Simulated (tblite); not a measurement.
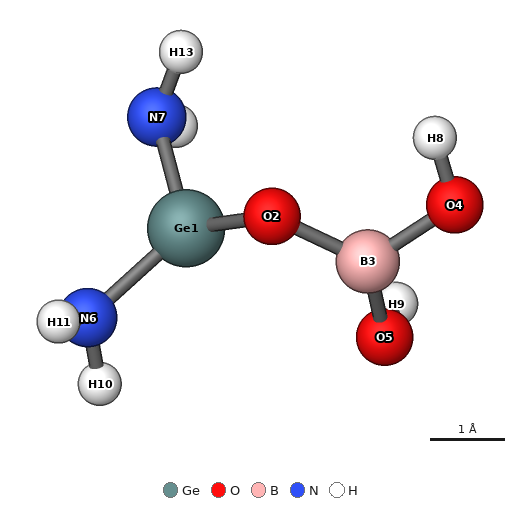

Fig. 1: The structure as given in the input (ball-and-stick view, seen at a tilt; atoms are numbered from 1 in the order of the input). Sticks mark near contacts.

## Geometry relaxation of GeBN$_{2}$H$_{6}$O$_{3}$ (part 1 of 2)

- system: GeBN$_{2}$H$_{6}$O$_{3}$, multiplicity 2
- method: GFN2-xTB geometry optimisation, gas phase (tblite 0.8.0)

Log:
```
step      E/eV     max force
  0    -661.52880    3.923
  1    -662.27224    2.923
  2    -662.76999    2.452
  3    -662.90509    1.141
  4    -663.05242    0.973
  5    -663.11378    0.676
  6    -663.16847    0.686
  7    -663.23109    0.635
  8    -663.31974    1.254
  9    -663.42555    1.531
 10    -663.54154    1.254
 11    -663.64710    0.919
 12    -663.71361    1.178
 13    -663.70862    2.067
 14    -663.79840    0.654
 15    -663.82972    0.414
 16    -663.88193    0.743
 17    -663.91133    0.984
 18    -663.95999    0.918
 19    -663.99097    0.555
 20    -664.01269    0.924
 21    -664.02259    0.788
 22    -664.03575    0.240
 23    -664.04194    0.261
 24    -664.05076    0.284
 25    -664.06359    0.447
 26    -664.08546    0.538
 27    -664.10967    0.432
 28    -664.12802    0.287
 29    -664.13772    0.170
 30    -664.14303    0.195
 31    -664.14852    0.197
 32    -664.15344    0.239
 33    -664.16009    0.270
 34    -664.16801    0.236
 35    -664.17567    0.240
 36    -664.18081    0.209
 37    -664.18370    0.185
 38    -664.18611    0.155
 39    -664.19106    0.156
 40    -664.19465    0.189
 41    -664.19850    0.146
 42    -664.20156    0.181
 43    -664.20442    0.149
 44    -664.20645    0.129
 45    -664.20809    0.119
 46    -664.20956    0.192
 47    -664.21144    0.160
 48    -664.21383    0.169
 49    -664.21611    0.114
 50    -664.21824    0.131
 51    -664.22060    0.162
 52    -664.22302    0.198
 53    -664.21543    0.516
 54    -664.22679    0.152
 55    -664.22854    0.117
 56    -664.23404    0.196
 57    -664.23642    0.184
 58    -664.24089    0.205
 59    -664.24498    0.144
 60    -664.24695    0.162
 61    -664.24989    0.202
 62    -664.25277    0.213
 63    -664.25524    0.228
 64    -664.25769    0.098
 65    -664.25904    0.088
 66    -664.26026    0.075
 67    -664.26143    0.084
 68    -664.26263    0.074
 69    -664.26361    0.073
 70    -664.26433    0.083
 71    -664.26488    0.067
 72    -664.26562    0.062
 73    -664.26675    0.074
 74    -664.26770    0.087
 75    -664.26857    0.085
 76    -664.26921    0.069
 77    -664.26986    0.060
 78    -664.27051    0.061
 79    -664.27106    0.055
 80    -664.27136    0.050
 81    -664.27160    0.046
 82    -664.27188    0.048
 83    -664.27237    0.058
 84    -664.27286    0.061
 85    -664.27334    0.070
 86    -664.27367    0.065
 87    -664.27391    0.048
 88    -664.27410    0.034
 89    -664.27426    0.036
 90    -664.27439    0.022
 91    -664.27450    0.032
 92    -664.27461    0.027
 93    -664.27475    0.029
 94    -664.27487    0.023
 95    -664.27495    0.023
 96    -664.27500    0.021
 97    -664.27506    0.023
 98    -664.27512    0.025
 99    -664.27518    0.020
100    -664.27524    0.027
101    -664.27531    0.030
102    -664.27541    0.031
103    -664.27557    0.046
104    -664.27579    0.051
105    -664.27600    0.046
106    -664.27614    0.075
107    -664.27632    0.051
108    -664.27649    0.030
109    -664.27671    0.034
110    -664.27690    0.039
111    -664.27728    0.049
112    -664.27773    0.061
113    -664.27827    0.057
114    -664.27862    0.087
115    -664.27859    0.111
116    -664.27915    0.053
117    -664.27932    0.037
118    -664.27949    0.042
119    -664.27956    0.027
120    -664.27964    0.024
121    -664.27973    0.020
122    -664.27982    0.031
123    -664.27989    0.017
124    -664.27995    0.022
125    -664.27998    0.012
126    -664.28000    0.013
127    -664.28001    0.014
128    -664.28004    0.016
129    -664.28008    0.020
130    -664.28013    0.025
131    -664.28019    0.025
132    -664.28022    0.020
133    -664.28026    0.031
134    -664.28030    0.022
135    -664.28037    0.018
136    -664.28044    0.021
137    -664.28059    0.043
138    -664.28076    0.050
139    -664.28102    0.050
140    -664.28116    0.061
141    -664.28106    0.158
142    -664.28161    0.029
143    -664.28178    0.027
144    -664.28217    0.068
145    -664.28234    0.025
146    -664.28242    0.021
147    -664.28264    0.020
148    -664.28270    0.024
149    -664.28278    0.025
150    -664.28284    0.022
151    -664.28292    0.024
152    -664.28299    0.023
153    -664.28306    0.027
154    -664.28314    0.024
155    -664.28323    0.027
156    -664.28331    0.034
157    -664.28339    0.053
158    -664.28348    0.052
159    -664.28365    0.057
160    -664.28378    0.063
161    -664.28395    0.046
162    -664.28410    0.036
163    -664.28423    0.043
164    -664.28438    0.045
165    -664.28462    0.043
166    -664.28536    0.060
167    -664.28610    0.083
168    -664.28312    0.336
169    -664.28715    0.096
170    -664.28745    0.095
171    -664.28874    0.054
172    -664.28731    0.232
173    -664.28989    0.057
174    -664.29050    0.050
175    -664.29064    0.196
176    -664.29206    0.063
177    -664.29255    0.074
178    -664.29332    0.098
179    -664.29399    0.055
180    -664.29464    0.073
181    -664.29545    0.096
182    -664.29597    0.114
183    -664.29679    0.146
184    -664.29818    0.139
185    -664.29895    0.088
186    -664.29974    0.093
187    -664.30059    0.085
188    -664.30160    0.090
189    -664.30261    0.089
190    -664.30455    0.120
191    -664.30576    0.130
192    -664.30449    0.180
193    -664.30756    0.192
194    -664.30789    0.209
195    -664.30932    0.093
196    -664.31065    0.088
197    -664.31162    0.079
198    -664.31229    0.131
199    -664.31307    0.094
200    -664.31385    0.085
201    -664.31385    0.085
202    -664.31717    0.253
203    -664.31639    0.142
204    -664.31808    0.055
205    -664.31848    0.119
206    -664.31866    0.058
207    -664.31870    0.033
208    -664.31888    0.028
209    -664.31893    0.026
210    -664.31896    0.012
211    -664.31897    0.003
```

Trajectory as extended XYZ (Å, eV, eV/Å), 17 of the 28 frames kept, from step=0 to step=211:
```
13
Properties=species:S:1:pos:R:3:forces:R:3 step=0 energy=-661.52880
Ge   -0.8719   -0.1384   -0.1345    1.3880   0.3700  -3.6500
O     0.4098   -0.4059    1.0225    3.8470  -0.2110   0.0330
B     1.7551   -0.2929    0.4465    0.0110   1.9150   1.1120
O     2.7480    0.4046    1.2786   -2.7310  -0.7460  -0.4750
O     2.0728   -0.4116   -0.9723   -1.1340   1.2090   1.7370
N    -1.7892   -1.5976   -0.7177   -1.2520  -1.4720   0.6120
N    -1.8002    1.4223    0.0167   -1.0260   1.5200   0.2110
H     2.3062    0.8254    2.0697    0.7640  -0.9620  -1.1690
H     1.9584    0.4866   -1.3930    0.4280  -1.4890   0.7290
H    -1.4766   -1.9552   -1.6280   -0.2230  -0.1120   0.9150
H    -1.9922   -2.3154    0.0036    0.2220   0.1830  -1.0080
H    -1.6891    1.9921   -0.8481   -0.2330  -0.4610   1.1590
H    -1.6574    1.9751    0.8543   -0.0600   0.2560  -0.2050
13
Properties=species:S:1:pos:R:3:forces:R:3 step=16 energy=-663.88193
Ge   -0.7689   -0.0686   -0.7156   -0.3270  -0.0430   0.0630
O     0.3067   -0.2509    0.8734    0.1350   0.2140  -0.1630
B     1.5540    0.0383    0.4996    0.2870  -0.3690  -0.5780
O     2.6176    0.4908    1.2101   -0.0250  -0.0760   0.0870
O     1.8123   -0.1570   -0.8678    0.0050   0.3760   0.1060
N    -1.9332   -1.6358   -0.7273    0.0710   0.3140   0.1280
N    -1.7824    1.3753   -0.0183   -0.1500  -0.2850   0.1650
H     2.5436    0.5424    2.1582   -0.1820   0.0270   0.1210
H     2.6342    0.2026   -1.2124    0.0210  -0.1610   0.2350
H    -1.7522   -2.2308   -1.5285    0.0130  -0.0050   0.0800
H    -1.7567   -2.1761    0.1134    0.0700  -0.0250  -0.0180
H    -2.0744    2.1123   -0.6451    0.0680  -0.0010   0.1100
H    -1.4270    1.7468    0.8588    0.0160   0.0350  -0.3360
13
Properties=species:S:1:pos:R:3:forces:R:3 step=24 energy=-664.05076
Ge   -0.8395   -0.0434   -0.7604   -0.0890  -0.0350   0.0560
O     0.3051   -0.1746    0.7561   -0.0180   0.0560  -0.1420
B     1.5737    0.0637    0.4192    0.0740  -0.0060  -0.2450
O     2.6093    0.3998    1.2327    0.0820  -0.0570   0.0860
O     1.8702    0.0177   -0.9349    0.1920  -0.0690   0.1980
N    -1.9296   -1.6125   -0.6729    0.0710   0.1210   0.0530
N    -1.9036    1.3206    0.0242    0.1890  -0.0010  -0.0010
H     2.4468    0.4910    2.1686   -0.1700  -0.0780   0.0170
H     2.8110    0.1019   -1.1065   -0.0830   0.0720  -0.0810
H    -1.8060   -2.2228   -1.4727   -0.0260  -0.0300   0.0630
H    -1.6879   -2.1351    0.1620    0.0420  -0.0460   0.0030
H    -2.1315    2.0833   -0.6010   -0.1260   0.0090   0.0280
H    -1.3442    1.6996    0.7840   -0.1380   0.0640  -0.0350
13
Properties=species:S:1:pos:R:3:forces:R:3 step=40 energy=-664.19465
Ge   -0.9408    0.0482   -0.8634    0.0660   0.0770   0.0170
O     0.3783   -0.0207    0.4063   -0.1070   0.0000   0.0720
B     1.7047    0.0694    0.2577   -0.0690  -0.0300  -0.0590
O     2.5400    0.1809    1.3370   -0.0740  -0.0690  -0.1230
O     2.2177    0.0545   -1.0077    0.1690   0.0670   0.0530
N    -1.8670   -1.5561   -0.4861   -0.0480  -0.0640   0.0500
N    -1.9859    1.3334    0.0513    0.0600  -0.0380  -0.0110
H     2.0607    0.1490    2.1634    0.0590   0.0300   0.0500
H     3.1722    0.1416   -1.0431   -0.0860  -0.0240   0.0090
H    -1.9824   -2.2055   -1.2536    0.0000   0.0280  -0.0180
H    -1.3976   -2.0500    0.2651    0.0490   0.0000  -0.0210
H    -2.5381    1.9779   -0.5005    0.0190  -0.0630   0.0280
H    -1.3881    1.8666    0.6720   -0.0370   0.0860  -0.0480
13
Properties=species:S:1:pos:R:3:forces:R:3 step=56 energy=-664.23404
Ge   -0.9559    0.1062   -0.8485    0.0270  -0.1280   0.0330
O     0.3865    0.0240    0.3670    0.0240   0.0070   0.0280
B     1.7170    0.0369    0.2420    0.0310   0.1340  -0.0360
O     2.5427   -0.0021    1.3337   -0.1550  -0.0050  -0.0110
O     2.2909    0.1278   -0.9929    0.0190  -0.0570  -0.0200
N    -1.8072   -1.5400   -0.4053   -0.0070  -0.0380   0.0140
N    -1.9841    1.3911    0.0702    0.0020   0.1700   0.0680
H     2.0456   -0.0077    2.1497    0.0660  -0.0420   0.1070
H     3.2476    0.1421   -0.9478   -0.0220   0.0020  -0.0600
H    -2.1046   -2.1552   -1.1545    0.0060   0.1630  -0.0260
H    -1.1801   -2.0784    0.1830    0.0140   0.0420  -0.0020
H    -2.7885    1.7695   -0.4159    0.0460  -0.0890   0.0070
H    -1.4363    2.1748    0.4177   -0.0500  -0.1600  -0.1010
13
Properties=species:S:1:pos:R:3:forces:R:3 step=64 energy=-664.25769
Ge   -0.9199    0.0966   -0.7949    0.0770  -0.0170   0.0350
O     0.3881    0.0636    0.4612   -0.0380  -0.0270   0.0110
B     1.7138    0.0666    0.2959   -0.0190  -0.0350  -0.0650
O     2.5737   -0.0066    1.3517    0.0500   0.0060   0.0620
O     2.2250    0.1327   -0.9697   -0.0380  -0.0080  -0.0320
N    -1.7904   -1.5478   -0.3942    0.0140   0.0770   0.0190
N    -1.9608    1.4080    0.0677   -0.0110   0.0440   0.0120
H     2.1343   -0.0480    2.2002    0.0080   0.0020  -0.0140
H     3.1806    0.1210   -1.0062    0.0340   0.0090   0.0220
H    -2.1442   -2.0596   -1.1939    0.0090   0.0210   0.0460
H    -1.1614   -2.1595    0.1152   -0.0200   0.0280  -0.0580
H    -2.8272    1.6639   -0.3870   -0.0140  -0.0200  -0.0150
H    -1.4380    2.2583    0.2524   -0.0500  -0.0820  -0.0220
13
Properties=species:S:1:pos:R:3:forces:R:3 step=80 energy=-664.27136
Ge   -0.8432    0.1264   -0.7545   -0.0250  -0.0080  -0.0020
O     0.4129    0.0425    0.5524   -0.0090   0.0200   0.0170
B     1.7338    0.0380    0.3457    0.0000   0.0240  -0.0140
O     2.6334   -0.0528    1.3668    0.0210   0.0120   0.0070
O     2.1879    0.1277   -0.9414    0.0100  -0.0200  -0.0160
N    -1.7496   -1.4848   -0.3758   -0.0030  -0.0240   0.0080
N    -1.9693    1.4131    0.0381    0.0000   0.0060   0.0100
H     2.2264   -0.0886    2.2317    0.0040  -0.0130  -0.0240
H     3.1408    0.1238   -1.0296    0.0210  -0.0010   0.0320
H    -2.2477   -1.9156   -1.1441   -0.0100   0.0100   0.0020
H    -1.1103   -2.1732    0.0037   -0.0150  -0.0020  -0.0160
H    -2.8880    1.4971   -0.3792    0.0500   0.0010  -0.0060
H    -1.5535    2.3356    0.0847   -0.0430  -0.0060   0.0020
```

The GFN2-xTB geometry optimisation behind this (13 atoms in its input) took 5.3 s of wall time on one thread of Arm Neoverse V1. The host was shared with other jobs.
